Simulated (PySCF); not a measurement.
## Run report: C₄H₈IN, NMR shielding calculation

System: C₄H₈IN, SMILES C=C(I)N(C)C.
Method: PBE0/pcJ-1 I:dyall-v2z GIAO NMR shielding, spin-free X2C, Gaussian nuclei, gas phase (PySCF 2.14.0).

The geometry comes from this level: PBE0-D3(BJ)/def2-SVP. It belongs to a series of runs on one base structure; here: no spin-orbit coupling. Figures and captions count atoms from 1; the log counts them from 0 in places.

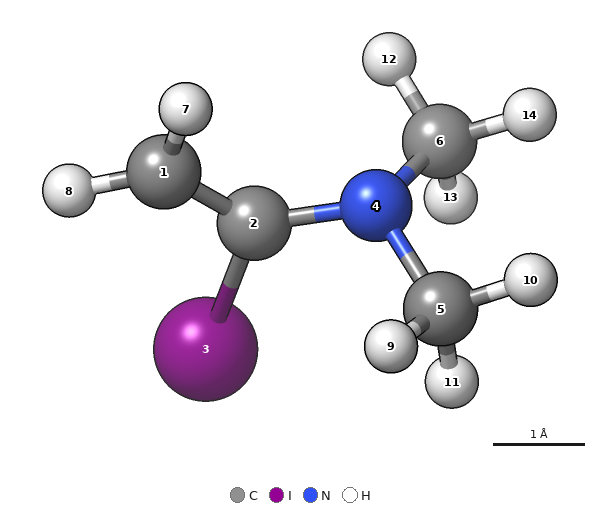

Figure 1. The structure as given in the input (ball-and-stick view, seen at a tilt; atoms are numbered from 1 in the order of the input). Bond lengths as drawn: C–C 1.33 Å, C–H 1.09 to 1.11 Å, C–I 2.21 Å and C–N 1.38 to 1.45 Å.

Results in brief:

- outcome: converged
- total energy: −7327.136017 hartree
- HOMO: −6.74 eV
- LUMO: −0.54 eV
- dipole moment: 2.38 D
- isotropic shielding, C: 10.4 to 140.2 ppm
- isotropic shielding, I: 3945.5 ppm
- isotropic shielding, N: 180.2 ppm
- isotropic shielding, H: 25.4 to 29.2 ppm
- hardware: 1 CPU thread, shared host
- wall time: 74 s
- peak memory: 1.7 GiB

Input file:
```
{"job": {"kind": "hnmr", "xc": "PBE0", "basis": {"default": "pcJ-1", "I": "dyall-v2z"}, "rel": "sf"}, "charge": 0, "multiplicity": 1}
C      2.176047    -0.159962    -0.286612
C      0.994294    -0.012505     0.304871
I      0.996027     0.299061     2.490083
N     -0.236211    -0.033527    -0.309808
C     -1.068725    -1.172708     0.009405
C     -0.936778     1.232018    -0.334280
H      2.200658    -0.315246    -1.369082
H      3.111967    -0.131207     0.271439
H     -0.489213    -2.099491    -0.098853
H     -1.919651    -1.207347    -0.686969
H     -1.461170    -1.125816     1.045987
H     -0.262331     2.024015    -0.686845
H     -1.316683     1.518250     0.667949
H     -1.789014     1.162231    -1.026360
```

The first line tells a small driver script what to run in PySCF; the rest is the geometry in Å.

Run as:
```bash
OMP_NUM_THREADS=1 python <driver script> task.json out
```

What the program printed:
```
spin-free SCF
coarse grid: 53648 points
cycle   1  E = -7327.1031394083  dE =  2.368e-01  |g| = 4.123e-01  |ddm| = 3.073e+00
cycle   2  E = -7327.0792811808  dE =  2.386e-02  |g| = 5.014e-01  |ddm| = 7.360e-01
cycle   3  E = -7327.1297547835  dE = -5.047e-02  |g| = 1.460e-01  |ddm| = 4.828e-01
cycle   4  E = -7327.1345212462  dE = -4.766e-03  |g| = 5.741e-02  |ddm| = 1.917e-01
cycle   5  E = -7327.1352642991  dE = -7.431e-04  |g| = 1.113e-02  |ddm| = 6.358e-02
cycle   6  E = -7327.1352905949  dE = -2.630e-05  |g| = 6.058e-03  |ddm| = 2.056e-02
cycle   7  E = -7327.1352965500  dE = -5.955e-06  |g| = 6.046e-04  |ddm| = 4.818e-03
final grid: 112848 points
cycle   8  E = -7327.1360166777  dE = -3.702e-06  |g| = 3.540e-03  |ddm| = 2.430e-03
cycle   9  E = -7327.1360159774  dE =  7.003e-07  |g| = 1.966e-03  |ddm| = 2.992e-03
cycle  10  E = -7327.1360156766  dE =  3.007e-07  |g| = 2.242e-03  |ddm| = 4.051e-03
cycle  11  E = -7327.1360169320  dE = -1.255e-06  |g| = 1.821e-04  |ddm| = 2.129e-03
cycle  12  E = -7327.1360169375  dE = -5.536e-09  |g| = 1.047e-05  |ddm| = 1.317e-04
converged SCF energy = -7327.1360169375
check of the scalar solution
cycle   1  E = -7327.1360169375  dE = -7.327e+03  |FDS-SDF| = 1.047e-05
cycle   2  E = -7327.1360169375  dE = -2.547e-11  |FDS-SDF| = 1.052e-05
converged, E = -7327.1360169375

Field gradients (au) and densities at the nuclei (bohr^-3)
atom        Vxx        Vyy        Vzz        centre      nuclear mean
  0 C     -0.0990    -0.1440     0.2430        125.911        125.909
  1 C      0.0109     0.2901    -0.3009        125.993        125.991
  2 I     -4.9841    -5.2982    10.2824     245863.078     238056.980
  3 N      0.5767     0.5995    -1.1762        204.144        204.139
  4 C     -0.1206    -0.1426     0.2632        125.740        125.738
  5 C     -0.1206    -0.1427     0.2633        125.740        125.738
  6 H     -0.1406    -0.1562     0.2969          0.466          0.466
  7 H     -0.1402    -0.1597     0.2999          0.469          0.469
  8 H     -0.1296    -0.1514     0.2810          0.475          0.475
  9 H     -0.1290    -0.1514     0.2804          0.476          0.476
 10 H     -0.1204    -0.1412     0.2615          0.470          0.470
 11 H     -0.1296    -0.1514     0.2810          0.475          0.475
 12 H     -0.1204    -0.1412     0.2615          0.470          0.470
 13 H     -0.1291    -0.1514     0.2805          0.476          0.476
without picture change
  2 I                           11.2070                    537990.180

Core orbital energies (eV)
atom   shell        mean    spread
  2 I  1s       -33020.027   0.000
  2 I  2s        -5125.962   0.000
  2 I  3s        -1044.661   0.000
  2 I  4s         -187.022   0.000
  2 I  5s          -18.785   0.000
  2 I  2p        -4602.507   0.046
  2 I  3p         -873.521   0.134
  2 I  4p         -132.644   0.339
  2 I  3d         -615.596   0.129
  2 I  4d          -52.343   0.411

Shielding tensors (ppm)
atom      isotropic    diamagn.    paramagn.     s11        s22        s33       span
  0 C        56.34      253.05     -196.71     -46.15      89.56     125.62     171.77
  1 C        10.36      255.92     -245.56     -74.97      47.15      58.90     133.87
  2 I      3945.48     5560.18    -1614.70    3015.38    3318.31    5502.76    2487.38
  3 N       180.18      322.59     -142.41     157.60     162.17     220.77      63.17
  4 C       140.18      247.27     -107.10     116.43     121.01     183.09      66.65
  5 C       140.12      247.29     -107.17     116.29     121.00     183.08      66.79
  6 H        25.42       30.05       -4.63      21.23      23.59      31.44      10.21
  7 H        25.97       29.81       -3.84      22.22      22.51      33.17      10.95
  8 H        29.20       29.59       -0.38      25.27      26.17      36.17      10.89
  9 H        29.15       29.96       -0.81      24.74      26.53      36.17      11.43
 10 H        29.16       29.21       -0.05      24.75      29.49      33.25       8.50
 11 H        29.20       29.59       -0.39      25.27      26.17      36.16      10.89
 12 H        29.16       29.22       -0.06      24.75      29.48      33.25       8.50
 13 H        29.15       29.97       -0.82      24.74      26.53      36.17      11.43
```

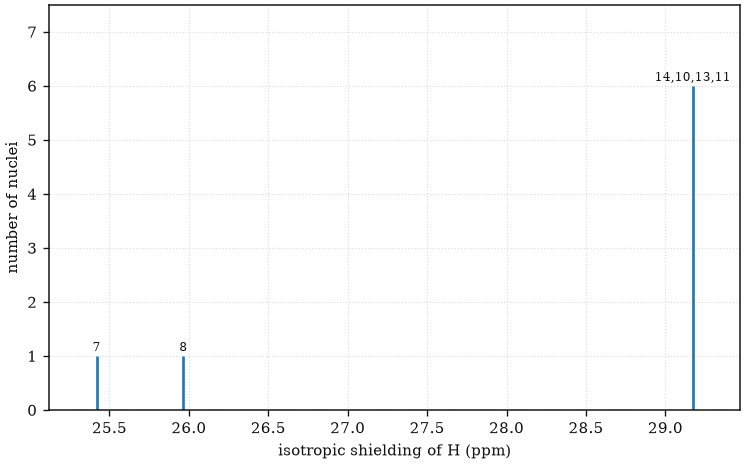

Figure 2. Isotropic shieldings of the hydrogen nuclei in this fixed geometry, labelled by atom number; shielding grows to the right, so chemical shift grows to the left. The least shielded is H7 (25.4 ppm), the most shielded H12 (29.2 ppm).

Hardware: one thread of Intel Xeon 6975P-C. The machine was shared with other jobs.
